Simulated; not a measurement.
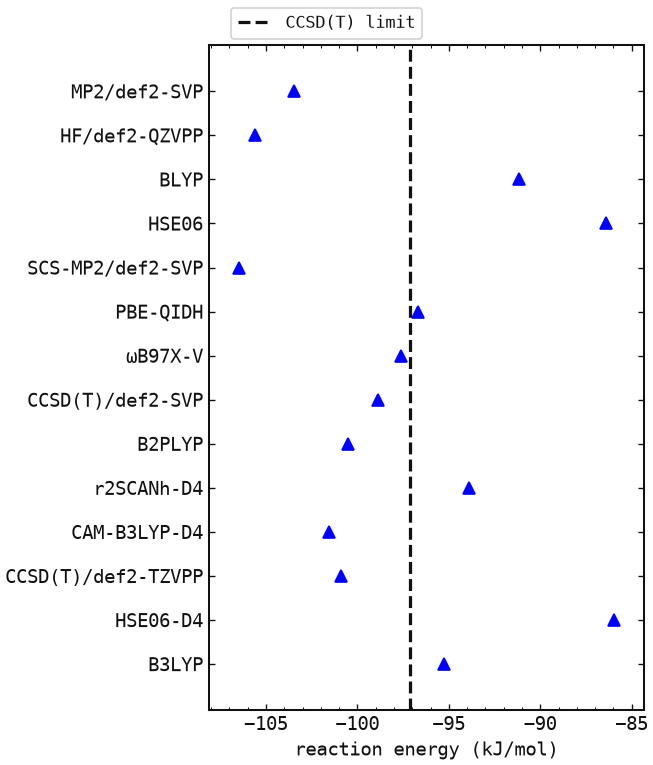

Electronic reaction energy of CH₇BOSi (BC(O)[SiH3]) + BN₂H₅O (NB(N)O) → BSiN₂H₇O (NB(N)O[SiH3]) + CH₅BO (BCO) (SMILES in brackets) at several levels (functionals in def2-TZVPP unless a basis is named), isolated molecules at PBE0-D4 triple-zeta geometries, minima by their frequencies, no zero-point or thermal terms. The line is frozen-core CCSD(T) at the basis limit (MP2 extrapolated from triple and quadruple zeta, plus CCSD(T) less MP2 in a smaller set). PBE-QIDH and B2PLYP hold a correlation term that converges slowly with the basis, so part of the distance to the limit is basis error. No dispersion term is added to BLYP, HSE06, PBE-QIDH, B2PLYP and B3LYP. The distance of MP2/def2-SVP, SCS-MP2/def2-SVP, CCSD(T)/def2-SVP and CCSD(T)/def2-TZVPP to the limit includes basis error.

**What do zero-point energy and temperature add?**

Zero-point change 8.0 kJ/mol; at 298.15 K and 1 bar the CCSD(T) limit plus thermal terms gives an enthalpy of reaction of −91.5 and a free energy of −88.2 kJ/mol (harmonic PBE0-D4 modes, ideal gas).

**What range do the values span, the line included?**

From −106.5 kJ/mol (SCS-MP2/def2-SVP) to −86.0 kJ/mol (HSE06-D4).

Known limits of this run: one conformer of each flexible molecule.
